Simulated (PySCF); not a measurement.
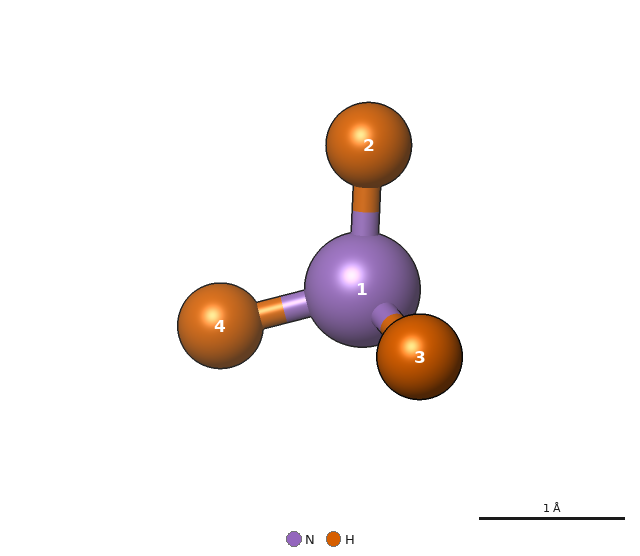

Orthographic view with a scale bar. Computed geometry: PBE0-D4/def2-TZVP optimisation. No frequency run is at hand to confirm it as a minimum.

Give an XYZ file in the frame of the picture: x to the right, y up, z towards the viewer, origin at the mean of the atomic positions.

```xyz
4
NH3
N    0.14  -0.07  -0.24
H    0.18   0.93  -0.06
H    0.53  -0.54   0.57
H   -0.84  -0.32  -0.28
```

The PBE0-D4/def2-TZVP relaxation behind this (4 atoms in its input) took 2.3 s of wall time on 4 threads of Arm Neoverse V2. The host was shared with other jobs.
